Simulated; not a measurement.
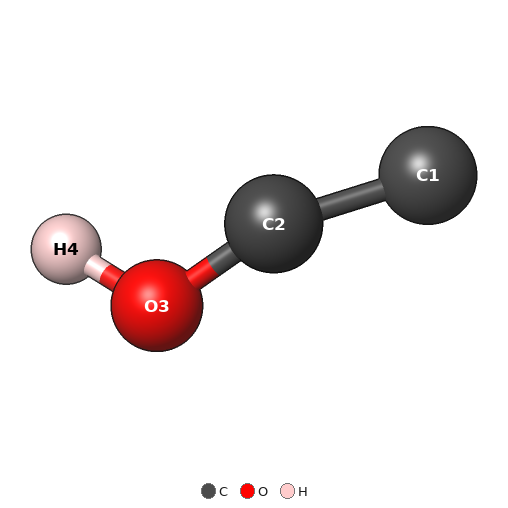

Charge +1, singlet. Computed geometry: PBE-D4/def2-SVP optimisation. No frequency run is at hand to confirm it as a minimum.

Give these bond angles: C1–C2–O3, C2–O3–H4.

```tsv
angle	degrees
C1–C2–O3	152.2
C2–O3–H4	116.6
```

Time and hardware: the calculation behind this (4 atoms in its input) took 9.5 s of wall time on 2 threads of Arm Neoverse V1. The host was shared, so the time is rough. The program was a development build.
